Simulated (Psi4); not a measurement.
# Run report: CH$_{5}$GaO (charge +1), single-point calculation

The run: single-point calculation of CH$_{5}$GaO, charge +1, multiplicity 2. Method and program: SCAN/def2-SVP, UKS (Psi4 1.11).

The geometry is that of the parent species in another charge or spin state. The geometry comes from this level: PBE0-D4/def2-TZVP.

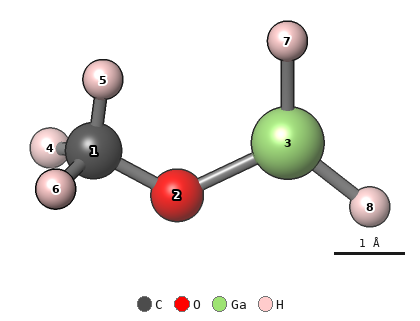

Fig. 1: The structure as given in the input (ball-and-stick view, seen at a tilt; atoms are numbered from 1 in the order of the input). Sticks mark near contacts.

Input (job.py):
```python
import psi4

psi4.set_memory('1600 MB')
psi4.set_num_threads(1)
psi4.set_output_file('ch5gao.out', False)

m = psi4.geometry("""
1 2
C     -1.16558307     1.83794763    -0.79916518
O     -1.33282384    -0.51684010     0.40345653
Ga     1.32885541    -2.46042341     1.09471834
H     -2.26804929     1.81791653    -2.55226410
H      0.78272456     2.37387396    -1.27858870
H     -1.94755174     3.31495757     0.42386557
H      3.95689753    -1.38479130     0.27004186
H      0.64571942    -4.98264087     2.43793567
units au
symmetry c1
""")

psi4.set_options({
    'basis': 'def2-SVP',
    'reference': 'uks',
    'puream': True,
    'scf_type': 'pk',
    'dft_radial_points': 35,
    'dft_spherical_points': 110,
    'maxiter': 100,
})

energy_value = psi4.energy("scan", molecule=m)
print('E =', round(energy_value, 9))
for k, v in sorted(psi4.core.scalar_variables().items()):
    print(f'{k:45s} {v:18.10f}')
```

Hardware: 1 thread of Intel Xeon (Granite Rapids), 12 GiB of memory available, shared host.

Command:
```bash
python job.py
```

Output:
```
Psi4 1.11 release

   => Loading Basis Set <=

    Name: DEF2-SVP
    Role: ORBITAL
    Keyword: BASIS

         ---------------------------------------------------------
                                   SCF
                              UKS Reference
                        1 Threads,   1525 MiB Core
         ---------------------------------------------------------

  ==> Geometry <==

    Molecular point group: c1
    Full point group: C1

    Geometry (in Bohr), charge = 1, multiplicity = 2:

       Center              X                  Y                   Z               Mass
    ------------   -----------------  -----------------  -----------------  -----------------
         C           -1.729194609481     3.354717851550    -1.501530344184    12.000000000000
         O           -1.896435379481     0.999930121550    -0.298908634184    15.994914619570
         GA           0.765243870519    -0.943653188450     0.392353175816    68.925573500000
         H           -2.831660829481     3.334686751550    -3.254629264184     1.007825032230
         H            0.219113020519     3.890644181550    -1.980953864184     1.007825032230
         H           -2.511163279481     4.831727791550    -0.278499594184     1.007825032230
         H            3.393285990519     0.131978921550    -0.432323304184     1.007825032230
         H            0.082107880519    -3.465870648450     1.735570505816     1.007825032230

  Running in c1 symmetry.

  Rotational constants: A =      1.27825  B =      0.13378  C =      0.12392 [cm^-1]
  Rotational constants: A =  38320.85888  B =   4010.75429  C =   3715.12426 [MHz]
  Nuclear repulsion =  184.254938847410500

  Charge       = 1
  Multiplicity = 2
  Electrons    = 49
  Nalpha       = 25
  Nbeta        = 24

  ==> Algorithm <==

  SCF Algorithm Type is PK.
  DIIS enabled.
  MOM disabled.
  Fractional occupation disabled.
  Guess Type is SAD.
  Energy threshold   = 1.00e-06
  Density threshold  = 1.00e-06
  Integral threshold = 1.00e-12

  ==> Primary Basis <==

  Basis Set: DEF2-SVP
    Blend: DEF2-SVP
    Number of shells: 39
    Number of basis functions: 85
    Number of Cartesian functions: 90
    Spherical Harmonics?: true
    Max angular momentum: 2

  ==> DFT Potential <==

   => LibXC <=

    Version 7.1.2

   => Composite Functional: SCAN <=

    Deriv               =              1
    GGA                 =           TRUE
    Meta                =           TRUE

    Exchange Hybrid     =          FALSE
    MP2 Hybrid          =          FALSE

   => Exchange Functionals <=

    1.0000   XC_MGGA_X_SCAN

   => Correlation Functionals <=

    1.0000   XC_MGGA_C_SCAN

   => LibXC Density Thresholds  <==

    XC_MGGA_C_SCAN:  1.00E-15
    XC_MGGA_X_SCAN:  1.00E-15

   => Molecular Quadrature <=

    Radial Scheme          =       TREUTLER
    Pruning Scheme         =           NONE
    Nuclear Scheme         =       TREUTLER

    Blocking Scheme        =         OCTREE
    BS radius alpha        =              1
    Pruning alpha          =              1
    Radial Points          =             35
    Spherical Points       =            110
    Total Points           =          30024
    Total Blocks           =            290
    Max Points             =            255
    Max Functions          =             84
    Weights Tolerance      =       1.00E-15

  ==> Integral Setup <==

  Using in-core PK algorithm.
   Calculation information:
      Number of atoms:                   8
      Number of AO shells:              39
      Number of primitives:             79
      Number of atomic orbitals:        90
      Number of basis functions:        85

      Integral cutoff                 1.00e-12
      Number of threads:                 1

  Performing in-core PK
  Using 13362680 doubles for integral storage.
  We computed 283681 shell quartets total.
  Whereas there are 304590 unique shell quartets.

  ==> DiskJK: Disk-Based J/K Matrices <==

    J tasked:                  Yes
    K tasked:                   No
    wK tasked:                  No
    Memory [MiB]:              993
    Schwarz Cutoff:          1E-12

  Cached 100.0% of DFT collocation blocks in 0.147 [GiB].

  Minimum eigenvalue in the overlap matrix is 1.1530050453E-02.
  Reciprocal condition number of the overlap matrix is 2.1999715170E-03.
    Using symmetric orthogonalization.

  ==> Pre-Iterations <==

  SCF Guess: Superposition of Atomic Densities via on-the-fly atomic UHF (no occupation information).

   -------------------------
    Irrep   Nso     Nmo
   -------------------------
     A         85      85
   -------------------------
    Total      85      85
   -------------------------

  ==> Iterations <==

                        Total Energy        Delta E     RMS |[F,P]|

   @UKS iter SAD: -2037.54330660558776   -2.03754e+03   0.00000e+00
   @UKS iter   1: -2038.89850130506125   -1.35519e+00   2.98096e-02 DIIS/ADIIS
   @UKS iter   2: -1996.92147221146047    4.19770e+01   1.07624e-01 ADIIS
   @UKS iter   3: -2037.60129887176299   -4.06798e+01   4.56291e-02 DIIS/ADIIS
   @UKS iter   4: -2040.59299084014242   -2.99169e+00   4.97990e-03 DIIS/ADIIS
   @UKS iter   5: -2040.27857125216610    3.14420e-01   9.67819e-03 DIIS/ADIIS
   @UKS iter   6: -2040.65326317006975   -3.74692e-01   9.95441e-04 DIIS/ADIIS
   @UKS iter   7: -2040.52301159134549    1.30252e-01   4.43526e-03 DIIS/ADIIS
   @UKS iter   8: -2040.65544106474681   -1.32429e-01   9.20009e-04 DIIS/ADIIS
   @UKS iter   9: -2040.53366204390159    1.21779e-01   4.34498e-03 DIIS/ADIIS
[... 79 lines of further cycles ...]
   @UKS iter  89: -2040.66135991590500   -3.16072e-04   7.01645e-05 DIIS
   @UKS iter  90: -2040.66137591626989   -1.60004e-05   1.43953e-04 DIIS/ADIIS
   @UKS iter  91: -2040.66146559629783   -8.96800e-05   1.00587e-04 DIIS/ADIIS
   @UKS iter  92: -2040.66154132962333   -7.57333e-05   3.63429e-05 DIIS
   @UKS iter  93: -2040.66154555540061   -4.22578e-06   5.01838e-05 DIIS
   @UKS iter  94: -2040.66156309602934   -1.75406e-05   3.01804e-05 DIIS
   @UKS iter  95: -2040.66157115962255   -8.06359e-06   1.49890e-05 DIIS
   @UKS iter  96: -2040.66157292216189   -1.76254e-06   6.18985e-06 DIIS
   @UKS iter  97: -2040.66157316359636   -2.41434e-07   3.67024e-06 DIIS
   @UKS iter  98: -2040.66157324826008   -8.46637e-08   8.58645e-07 DIIS
  Energy and wave function converged.

  ==> Post-Iterations <==

   Electrons on quadrature grid:
      Nalpha   =   25.0012018050 ; deviation = 1.202e-03
      Nbeta    =   24.0012398144 ; deviation = 1.240e-03
      Ntotal   =   49.0024416193 ; deviation = 2.442e-03

   @Spin Contamination Metric:   8.325348448E-03
   @S^2 Expected:                7.500000000E-01
   @S^2 Observed:                7.583253484E-01
   @S   Expected:                5.000000000E-01
   @S   Observed:                5.000000000E-01

    Orbital Energies [Eh]
    ---------------------

    Alpha Occupied:

       1A   -372.294967     2A    -46.013193     3A    -40.750115
       4A    -40.748850     5A    -40.748245     6A    -19.309158
       7A    -10.350264     8A     -5.717219     9A     -3.979254
      10A     -3.974091    11A     -3.969831    12A     -1.266489
      13A     -1.007639    14A     -1.003630    15A     -1.002098
      16A     -1.000303    17A     -0.998748    18A     -0.882700
      19A     -0.727374    20A     -0.700461    21A     -0.669934
      22A     -0.601019    23A     -0.567699    24A     -0.535067
      25A     -0.506956

    Alpha Virtual:

      26A     -0.272957    27A     -0.216323    28A     -0.156631
      29A     -0.101668    30A     -0.080303    31A     -0.051737
      32A     -0.047875    33A     -0.033388    34A     -0.017571
      35A      0.058177    36A      0.082776    37A      0.100968
      38A      0.138520    39A      0.161377    40A      0.223331
      41A      0.260461    42A      0.287174    43A      0.291386
      44A      0.336715    45A      0.352019    46A      0.452185
      47A      0.476962    48A      0.485884    49A      0.511337
      50A      0.583197    51A      0.604876    52A      0.696881
      53A      0.786914    54A      0.908808    55A      1.040639
      56A      1.158215    57A      1.220029    58A      1.284396
      59A      1.291118    60A      1.399686    61A      1.401834
      62A      1.437203    63A      1.508468    64A      1.532313
      65A      1.564342    66A      1.613743    67A      1.635246
      68A      1.648417    69A      1.729617    70A      1.793160
      71A      1.818298    72A      1.853451    73A      2.001505
      74A      2.088695    75A      2.093957    76A      2.169319
      77A      2.228725    78A      2.331102    79A      2.457524
      80A      2.557183    81A      2.603935    82A      2.650871
      83A      2.776201    84A      2.949909    85A      3.089238

    Beta Occupied:

       1A   -372.294884     2A    -46.012671     3A    -40.749956
       4A    -40.748206     5A    -40.747923     6A    -19.285089
       7A    -10.349293     8A     -5.716652     9A     -3.978858
      10A     -3.973455    11A     -3.969129    12A     -1.222985
      13A     -1.006735    14A     -1.002506    15A     -1.001436
      16A     -0.998836    17A     -0.998221    18A     -0.869217
      19A     -0.718590    20A     -0.661190    21A     -0.645654
      22A     -0.591540    23A     -0.525273    24A     -0.494994

    Beta Virtual:

      25A     -0.481484    26A     -0.266579    27A     -0.206559
      28A     -0.151415    29A     -0.093779    30A     -0.076338
      31A     -0.043257    32A     -0.037146    33A     -0.028857
      34A     -0.013069    35A      0.061863    36A      0.085117
      37A      0.104217    38A      0.142780    39A      0.172279
      40A      0.228574    41A      0.264746    42A      0.298439
      43A      0.301959    44A      0.344103    45A      0.362151
      46A      0.458346    47A      0.487911    48A      0.492190
      49A      0.523806    50A      0.595648    51A      0.620017
      52A      0.739281    53A      0.801882    54A      0.917611
      55A      1.071858    56A      1.171011    57A      1.232509
      58A      1.309181    59A      1.312648    60A      1.420038
      61A      1.423654    62A      1.458521    63A      1.530551
      64A      1.548727    65A      1.575056    66A      1.637669
      67A      1.649554    68A      1.660609    69A      1.746425
      70A      1.796131    71A      1.821674    72A      1.867405
      73A      2.020429    74A      2.103283    75A      2.112426
      76A      2.183585    77A      2.238484    78A      2.389825
      79A      2.478064    80A      2.591778    81A      2.638876
      82A      2.668616    83A      2.810775    84A      2.971297
      85A      3.109225

    Final Occupation by Irrep:
              A
    DOCC [    24 ]
    SOCC [     1 ]
    NA   [    25 ]
    NB   [    24 ]

  @UKS Final Energy: -2040.66157324826008

   => Energetics <=

    Nuclear Repulsion Energy =            184.2549388474105001
    One-Electron Energy =               -3196.1446801647157372
    Two-Electron Energy =                1062.0402487666515299
    DFT Exchange-Correlation Energy =     -90.8120806976063477
    Empirical Dispersion Energy =           0.0000000000000000
    VV10 Nonlocal Energy =                  0.0000000000000000
    Total Energy =                      -2040.6615732482600833

  UHF NO Occupations:
  HONO-2 :   23  A 1.9994975
  HONO-1 :   24  A 1.9970439
  HONO-0 :   25  A 1.0000000
  LUNO+0 :   26  A 0.0029561
  LUNO+1 :   27  A 0.0005025
  LUNO+2 :   28  A 0.0003693
  LUNO+3 :   29  A 0.0001649

Computation Completed

Properties will be evaluated at   0.000000,   0.000000,   0.000000 [a0]

Properties computed using the SCF density matrix

 Multipole Moments:

 ------------------------------------------------------------------------------------
     Multipole            Electronic (a.u.)      Nuclear  (a.u.)        Total (a.u.)
 ------------------------------------------------------------------------------------

 L = 1.  Multiply by 2.5417464519 to convert [e a0] to [Debye]
 Dipole X            :          3.2725068           -3.4724079           -0.1999011
 Dipole Y            :         -6.3483294            7.5976662            1.2493369
 Dipole Z            :          2.9403292           -3.4483382           -0.5080090
 Magnitude           :                                                    1.3634061

 ------------------------------------------------------------------------------------

	total time  =         20 seconds =       0.33 minutes
```

Standard output:
```
E = -2040.661573248
CURRENT ENERGY                                  -2040.6615732483
CURRENT REFERENCE ENERGY                        -2040.6615732483
DD SOLVATION ENERGY                                 0.0000000000
DFT FUNCTIONAL TOTAL ENERGY                     -2040.6615732483
DFT TOTAL ENERGY                                -2040.6615732483
DFT VV10 ENERGY                                     0.0000000000
DFT XC ENERGY                                     -90.8120806976
GRID ELECTRONS ALPHA                               25.0012018050
GRID ELECTRONS BETA                                24.0012398144
GRID ELECTRONS TOTAL                               49.0024416193
NUCLEAR REPULSION ENERGY                          184.2549388474
ONE-ELECTRON ENERGY                             -3196.1446801647
PCM POLARIZATION ENERGY                             0.0000000000
PE ENERGY                                           0.0000000000
SCF ITERATION ENERGY                            -2040.6615732483
SCF ITERATIONS                                     98.0000000000
SCF TOTAL ENERGY                                -2040.6615732483
TWO-ELECTRON ENERGY                              1062.0402487667
XC GRID RADIAL POINTS                              35.0000000000
XC GRID SPHERICAL POINTS                          110.0000000000
XC GRID TOTAL POINTS                            30024.0000000000
```

Results in brief:

| quantity | value |
| --- | --- |
| outcome | converged |
| total energy | −2040.661573 hartree |
| basis functions | 85 |
| ⟨S²⟩ | 0.758 |
| wall time | 21 s |
| peak memory | 0.46 GiB |
